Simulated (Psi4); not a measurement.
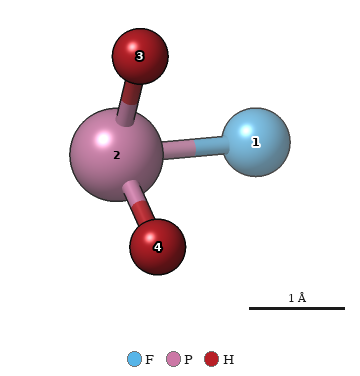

Figure 1. The structure (ball-and-stick view, seen at a tilt; atoms are numbered from 1 in the order of the input). Bond lengths as drawn: F–P 1.63 Å and H–P 1.41 Å.

**Run report: PH₂F, property calculation**

- system: PH₂F (phosphinous fluoride(8ci,9ci)), SMILES FP
- method: PW91/pcseg-2, RKS, dispersion D4, DKH2 (Psi4 1.11)

The run did not end well. The geometry comes from this level: GFN2-xTB.

The input (input.inp):
```
memory 1.6 GB

molecule geom {
  0 1
  F      1.160540     0.668850    -0.222660
  P     -0.072030    -0.369080    -0.479670
  H     -1.053910     0.574260    -0.129560
  H     -0.034600    -0.874030     0.831900
}

set globals {
  scf_type cd
  diis false
  ints_tolerance 1e-14
  maxiter 100
  relativistic dkh
  dkh_order 2
}

e, wfn = energy("pw91-d4/pcseg-2", return_wfn=True)
oeprop(wfn, "NO_OCCUPATIONS", "LOWDIN_CHARGES", "ESP_AT_NUCLEI", "MULTIPOLE(3)", title="PW91-D4")
```

Run as:
```bash
psi4 -i input.inp -o input.out -n 1
```

The program's output:
```
Psi4 1.11 release

Relativistic analytic gradients are not implemented yet, re-routing to finite differences.

   => Loading Basis Set <=

    Name: PCSEG-2
    Role: ORBITAL
    Keyword: BASIS

   => PW91-D4(BJ,EEQ)ATM: Empirical Dispersion <=

        a1 =       0.395815
        a2 =       4.934058
       alp =      16.000000
        s6 =       1.000000
        s8 =       0.772831
        s9 =       1.000000
        ga =       3.000000
        gc =       2.000000
        wf =       6.000000

         ---------------------------------------------------------
                                   SCF
                              RKS Reference
                        1 Threads,   1525 MiB Core
         ---------------------------------------------------------

  ==> Geometry <==

    Molecular point group: c1
    Full point group: C1

    Geometry (in Angstrom), charge = 0, multiplicity = 1:

       Center              X                  Y                   Z               Mass
    ------------   -----------------  -----------------  -----------------  -----------------
         F            0.800449101341     0.650130802763     0.130875399653    18.998403162730
         P           -0.432120898659    -0.387799197237    -0.126134600347    30.973761998420
         H           -1.414000898659     0.555540802763     0.223975399653     1.007825032230
         H           -0.394690898659    -0.892749197237     1.185435399653     1.007825032230

  Running in c1 symmetry.

  Rotational constants: A =      4.39470  B =      0.49335  C =      0.48967 [cm^-1]
  Rotational constants: A = 131749.79199  B =  14790.38138  C =  14680.04540 [MHz]
  Nuclear repulsion =   59.629017542260598

  Charge       = 0
  Multiplicity = 1
  Electrons    = 26
  Nalpha       = 13
  Nbeta        = 13

  ==> Algorithm <==

  SCF Algorithm Type is CD.
  DIIS disabled.
  MOM disabled.
  Fractional occupation disabled.
  Guess Type is SAD.
  Energy threshold   = 1.00e-06
  Density threshold  = 1.00e-06
  Integral threshold = 1.00e-14

  ==> Primary Basis <==

  Basis Set: PCSEG-2
    Blend: PCSEG-2
    Number of shells: 34
    Number of basis functions: 92
    Number of Cartesian functions: 104
    Spherical Harmonics?: true
    Max angular momentum: 3

  ==> DFT Potential <==

   => LibXC <=

    Version 7.1.2

   => Composite Functional: PW91-D4BJEEQATM <=

    PW91 GGA Exchange-Correlation Functional

    Deriv               =              1
    GGA                 =           TRUE
    Meta                =          FALSE

    Exchange Hybrid     =          FALSE
    MP2 Hybrid          =          FALSE

   => Exchange Functionals <=

    1.0000    XC_GGA_X_PW91

   => Correlation Functionals <=

    1.0000    XC_GGA_C_PW91

   => LibXC Density Thresholds  <==

    XC_GGA_C_PW91:  1.00E-12
    XC_GGA_X_PW91:  1.00E-15

   => Molecular Quadrature <=

    Radial Scheme          =       TREUTLER
    Pruning Scheme         =           NONE
    Nuclear Scheme         =       TREUTLER

    Blocking Scheme        =         OCTREE
    BS radius alpha        =              1
    Pruning alpha          =              1
    Radial Points          =             75
    Spherical Points       =            302
    Total Points           =          87609
    Total Blocks           =            697
    Max Points             =            256
    Max Functions          =             92
    Weights Tolerance      =       1.00E-15

   => Loading Basis Set <=

    Name: (PCSEG-2 AUX)
    Role: DECON
    Keyword: BASIS_RELATIVISTIC

  ==> Integral Setup <==

  ==> CDJK: Cholesky-decomposed J/K Matrices <==

    J tasked:                     Yes
    K tasked:                      No
    wK tasked:                     No
    Integrals threads:              1
    Memory [MiB]:                 934
    Algorithm:                   Core
    Integral Cache:              NONE
    Schwarz Cutoff:             1E-14
    Cholesky tolerance:      1.00E-04
    No. Cholesky vectors:         446

  Cached 100.0% of DFT collocation blocks in 0.205 [GiB].

    Computing 2-order Douglas-Kroll-Hess integrals.
    Adding Douglas-Kroll-Hess corrections to the potential integrals.
  Minimum eigenvalue in the overlap matrix is 4.6082564122E-03.
  Reciprocal condition number of the overlap matrix is 8.8526254649E-04.
    Using symmetric orthogonalization.

  ==> Pre-Iterations <==

  SCF Guess: Superposition of Atomic Densities via on-the-fly atomic UHF (no occupation information).

   -------------------------
    Irrep   Nso     Nmo
   -------------------------
     A         92      92
   -------------------------
    Total      92      92
   -------------------------

  ==> Iterations <==

                        Total Energy        Delta E     RMS |[F,P]|

   @RKS iter SAD:  -442.96027462957477   -4.42960e+02   0.00000e+00
   @RKS iter   1:  -443.15084418610405   -1.90570e-01   4.87438e-03 ADIIS
   @RKS iter   2:  -443.05954245514374    9.13017e-02   7.83095e-03 ADIIS
   @RKS iter   3:  -443.21974873275167   -1.60206e-01   1.27623e-03 ADIIS
   @RKS iter   4:  -443.21238246361025    7.36627e-03   2.06184e-03 ADIIS
   @RKS iter   5:  -443.22600878953540   -1.36263e-02   4.62783e-04 ADIIS
   @RKS iter   6:  -443.22528544380162    7.23346e-04   7.22695e-04 ADIIS
   @RKS iter   7:  -443.22647905367558   -1.19361e-03   2.51561e-04 ADIIS
   @RKS iter   8:  -443.22666142360492   -1.82370e-04   3.03965e-05
   @RKS iter   9:  -443.22665410711653    7.31649e-06   6.15290e-05
[... 81 lines of further cycles ...]
   @RKS iter  91:  -443.22666121719590    2.12870e-06   3.14684e-05
   @RKS iter  92:  -443.22665033519178    1.08820e-05   7.11915e-05
   @RKS iter  93:  -443.22659418270797    5.61525e-05   1.61522e-04 ADIIS
   @RKS iter  94:  -443.22666343662758   -6.92539e-05   1.26001e-05
   @RKS iter  95:  -443.22666168297934    1.75365e-06   2.85622e-05
   @RKS iter  96:  -443.22665271588903    8.96709e-06   6.46231e-05
   @RKS iter  97:  -443.22660647232584    4.62436e-05   1.46592e-04 ADIIS
   @RKS iter  98:  -443.22666256601468   -5.60937e-05   2.20167e-05
   @RKS iter  99:  -443.22665721155215    5.35446e-06   4.99047e-05
   @RKS iter 100:  -443.22662988523768    2.73263e-05   1.12839e-04 ADIIS

PsiException: Could not converge SCF iterations in 100 iterations.

  Failed to converge.

psi4.driver.p4util.exceptions.SCFConvergenceError: Could not converge SCF iterations in 100 iterations.

Printing out the relevant lines from the Psithon --> Python processed input file:
    core.set_global_option("DIIS", "false")
    core.set_global_option("INTS_TOLERANCE", 1e-14)
    core.set_global_option("MAXITER", 100)
    core.set_global_option("RELATIVISTIC", "dkh")
    core.set_global_option("DKH_ORDER", 2)
--> e, wfn = energy("pw91-d4/pcseg-2", return_wfn=True)
    oeprop(wfn, "NO_OCCUPATIONS", "LOWDIN_CHARGES", "ESP_AT_NUCLEI", "MULTIPOLE(3)", title="PW91-D4")

!-------------------------------------------------------!
!                                                       !
!  Could not converge SCF iterations in 100 iterations. !
!                                                       !
!-------------------------------------------------------!

    Psi4 run time: 0:00:20.04
```

What the run reported:

| quantity | value |
| --- | --- |
| outcome | not converged |
| hardware | 1 thread of Intel Xeon (Granite Rapids), 96 GiB of memory available, shared host |
| wall time | 21 s |
| peak memory | 0.48 GiB |

Settings chosen away from the usual ones: diis set to false; ints_tolerance set to 1e-14. The run did not converge: “Could not converge SCF iterations in 100 iterations.” Its last values are not results.
